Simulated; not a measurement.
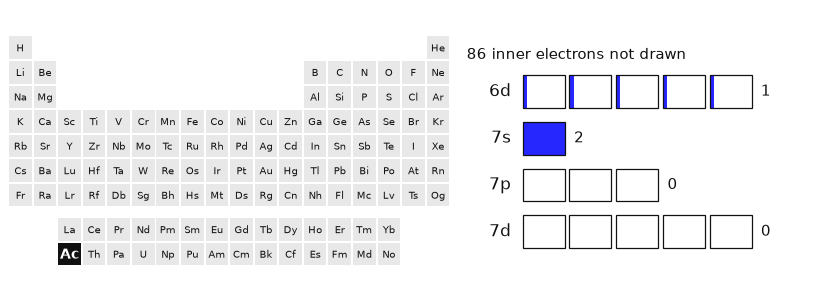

Fig. 1: Left, the place of actinium in the periodic table; right, the outer shells as the input fills them: a box for each of the 2l + 1 orbitals, shaded by the share of the shell that is filled, with the electron count at the right.

## Ac: atomic calculation

The neutral actinium atom in the configuration [Rn] 6d1 7s2 (high spin). It sits in a hard spherical wall of radius 5 bohr. Computed at this level: scalar-relativistic Kohn-Sham, PBE, spin-polarised, spherical densities, finite nucleus (the in-house radial solver).

**The input**
```
Z 89
configuration [Rn] 6d1 7s2 7p0 7d0
relativity scalar-relativistic
functional pbe,pbe
spin polarised
nucleus finite rms 5.6697 fm
wall 5 bohr
c 137.035999084
```

Energies in input and log are in hartree, lengths in bohr (the nuclear radius in fm).

The run was one of a batch that the task file lists, launched with:
```bash
python <driver script> task.json out
```

**Output**
```
1s      1   1.0000       -3931.55982794
2s      1   1.0000        -725.69900398
2p      1   3.0000        -609.75697677
3s      1   1.0000        -180.80441799
3p      1   3.0000        -148.31452399
3d      1   5.0000        -118.58586537
4s      1   1.0000         -44.75027637
4p      1   3.0000         -34.11758934
4d      1   5.0000         -22.89646752
4f      1   7.0000         -10.82448525
5s      1   1.0000          -9.41997039
5p      1   3.0000          -6.21325897
5d      1   5.0000          -2.72473525
6s      1   1.0000          -1.28889034
6p      1   3.0000          -0.55801784
6d      1   1.0000           0.12090046
7s      1   1.0000           0.13744985
7p      1   0.0000           0.43946451
7d      1   0.0000           0.99408808
1s      2   1.0000       -3931.55989161
2s      2   1.0000        -725.69843570
2p      2   3.0000        -609.75651789
3s      2   1.0000        -180.80420269
3p      2   3.0000        -148.31428753
3d      2   5.0000        -118.58545414
4s      2   1.0000         -44.74980791
4p      2   3.0000         -34.11715491
4d      2   5.0000         -22.89594311
4f      2   7.0000         -10.82390197
5s      2   1.0000          -9.41815331
5p      2   3.0000          -6.21159620
5d      2   5.0000          -2.72331628
6s      2   1.0000          -1.28128602
6p      2   3.0000          -0.54325387
6d      2   0.0000           0.14299978
7s      2   1.0000           0.15807112
7p      2   0.0000           0.45654317
7d      2   0.0000           1.00872549
Etot -25690.99979718927
Ekin 29792.72175313141
Encl -64693.449664240965
Eh 9654.678586408683
Exc -444.9504724884008
err 1.7618866599606223e-08
it 14
```

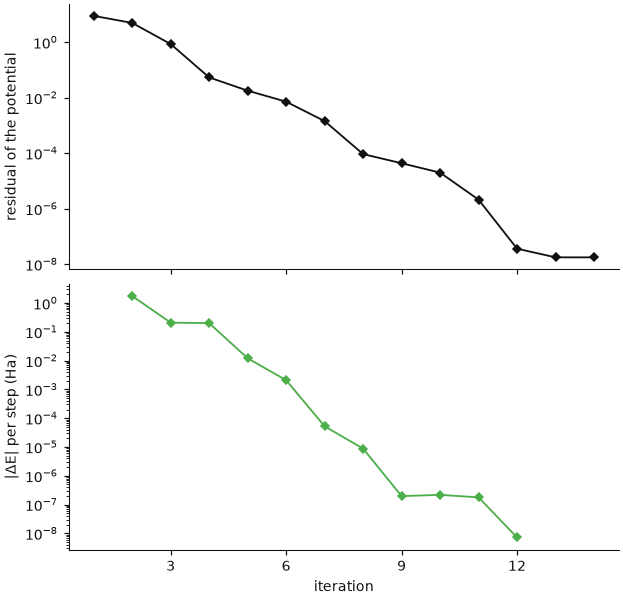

Fig. 2: Convergence: residual of the potential and change of the energy from step to step (the smallest changes aren't drawn) against the iteration. The residual falls almost steadily, with no more than small rises or pauses. It goes from 8.9 to 1.8×10⁻⁸ in 14 steps.

**Orbitals**

| orbital | occupation | energy (eV) | ⟨r⟩ (bohr) | outer maximum (bohr) |
| --- | --- | --- | --- | --- |
| 1s down | 1 | −106983.2 | 0.01433 | 0.00862 |
| 1s up | 1 | −106983.2 | 0.01433 | 0.00862 |
| 2s up | 1 | −19747.3 | 0.06021 | 0.0508 |
| 2s down | 1 | −19747.3 | 0.06021 | 0.0508 |
| 2p up | 3 | −16592.3 | 0.05562 | 0.0430 |
| 2p down | 3 | −16592.3 | 0.05562 | 0.0430 |
| 3s up | 1 | −4919.9 | 0.1553 | 0.144 |
| 3s down | 1 | −4919.9 | 0.1553 | 0.144 |
| 3p up | 3 | −4035.8 | 0.1588 | 0.145 |
| 3p down | 3 | −4035.8 | 0.1588 | 0.145 |
| 3d up | 5 | −3226.9 | 0.1442 | 0.119 |
| 3d down | 5 | −3226.9 | 0.1442 | 0.119 |
| 4s up | 1 | −1217.7 | 0.3378 | 0.320 |
| 4s down | 1 | −1217.7 | 0.3378 | 0.320 |
| 4p up | 3 | −928.387 | 0.3625 | 0.341 |
| 4p down | 3 | −928.375 | 0.3625 | 0.341 |
| 4d up | 5 | −623.045 | 0.3773 | 0.345 |
| 4d down | 5 | −623.030 | 0.3773 | 0.345 |
| 4f up | 7 | −294.549 | 0.3788 | 0.302 |
| 4f down | 7 | −294.533 | 0.3788 | 0.302 |
| 5s up | 1 | −256.330 | 0.7145 | 0.674 |
| 5s down | 1 | −256.281 | 0.7145 | 0.674 |
| 5p up | 3 | −169.071 | 0.8050 | 0.749 |
| 5p down | 3 | −169.026 | 0.8050 | 0.749 |
| 5d up | 5 | −74.144 | 0.9619 | 0.857 |
| 5d down | 5 | −74.105 | 0.9618 | 0.857 |
| 6s up | 1 | −35.072 | 1.616 | 1.47 |
| 6s down | 1 | −34.866 | 1.610 | 1.47 |
| 6p up | 3 | −15.184 | 2.002 | 1.77 |
| 6p down | 3 | −14.783 | 1.992 | 1.76 |
| 6d up | 1 | 3.290 | 2.701 | 2.57 |
| 7s up | 1 | 3.740 | 3.058 | 3.23 |
| 6d down | 0 | 3.891 | 2.698 | 2.56 |
| 7s down | 1 | 4.301 | 3.064 | 3.23 |
| 7p up | 0 | 11.958 | 3.118 | 3.54 |
| 7p down | 0 | 12.423 | 3.127 | 3.55 |
| 7d up | 0 | 27.051 | 2.968 | 3.88 |
| 7d down | 0 | 27.449 | 2.969 | 3.88 |

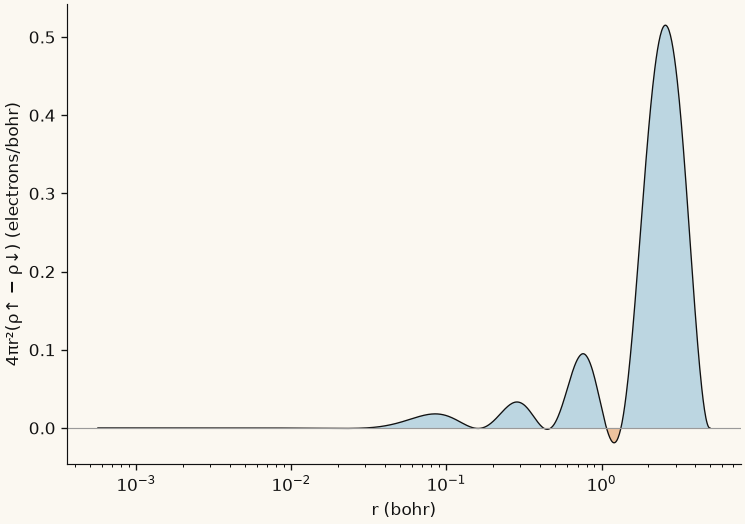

Fig. 3: The radial spin density. The curve integrates to 1 unpaired electron, held by 6d (+1). Its largest value, 0.515 electrons/bohr, lies near r = 2.6 bohr. Regions of the opposite sign hold 0.0033 electrons in all, from the polarisation of filled shells.

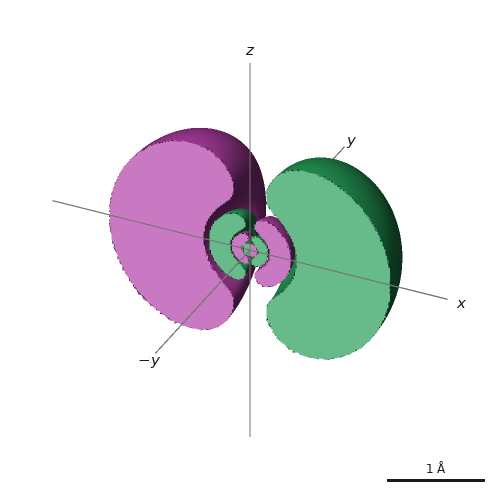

Fig. 4: The 6p(x) orbital of down spin. The surface of constant |ψ| that holds about 85 % of the electron is drawn, green where ψ is positive and pink where it is negative, with the half in front of the xz plane cut away and the cut face painted. The radial function comes from the spherical calculation and is multiplied by a real spherical harmonic; the overall sign is chosen so that the largest lobe of P(r) is positive; at the scalar-relativistic level it is the large component. It has the nodal plane yz and 4 radial nodes, at r = 0.0622, 0.177, 0.411 and 0.952 bohr; only the outer 3 can be made out at this scale. The outermost maximum of P² lies at 1.76 bohr, ⟨r⟩ = 1.99 bohr, 90 % of the charge lies within 2.89 bohr, and the eigenvalue is −14.8 eV, with 3 electrons in the shell for this spin.

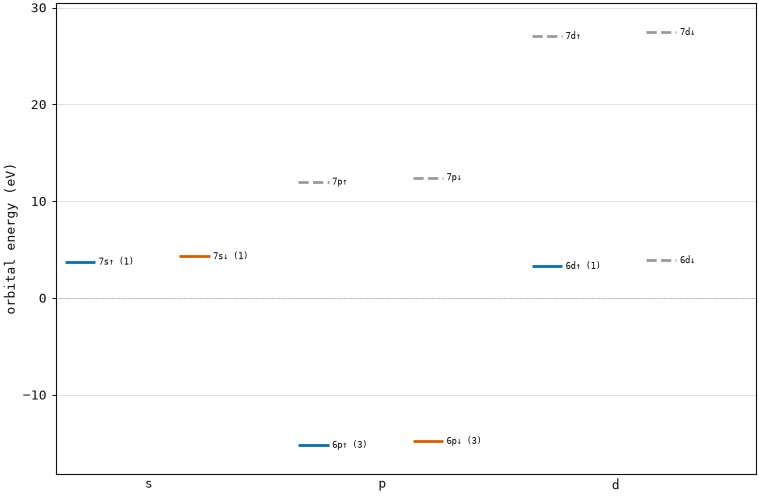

Fig. 5: The outer levels are drawn by angular momentum (occupations in brackets, up spins at the left of each column and down spins at the right, empty levels dashed). The highest occupied level is 7s down at 4.30 eV. From the top down the occupied levels run 7s down (4.30 eV), 7s up (3.74 eV), 6d up (3.29 eV), 6p down (−14.8 eV), 6p up (−15.2 eV). The largest exchange splitting (down less up) among the shells drawn in both spins is that of 6d, 0.601 eV. The wall pushes the highest level above zero, where only the wall holds the electron in. The order isn't aufbau: the empty 6d down level lies under the highest occupied one.

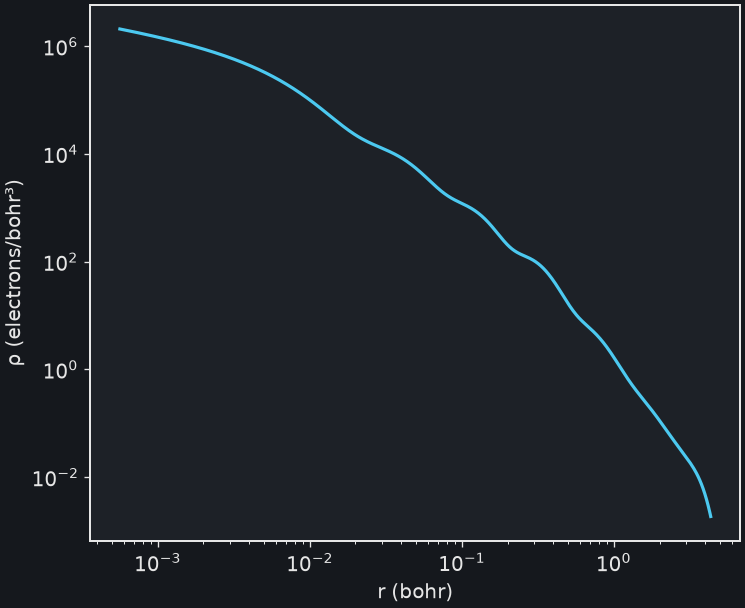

Fig. 6: The electron density ρ(r) on a logarithmic scale. The density falls from 2.1×10⁶ electrons/bohr³ at the inner end (r = 0.00057 bohr). The steps in the slope mark the shells; the radial density has its minima at 0.018, 0.079 and 0.22 bohr. The wall forces the density to zero at its radius.

**Key numbers**

```tsv
quantity	value
outcome	converged
total energy	−25690.9998 hartree
kinetic energy	29792.7218 hartree
electron–nucleus energy	−64693.4497 hartree
Hartree energy	9654.6786 hartree
exchange–correlation energy	−444.950472 hartree
radius at density 0.001 e/bohr³	4.49 bohr
pressure on the wall	47.7 GPa
SCF iterations	14
hardware	1 thread of Arm Neoverse N1, 77 GiB of memory available, shared host
```

The run behind this took 0.4 s of wall time on one thread of Arm Neoverse N1. The machine was shared, so the time is rough.
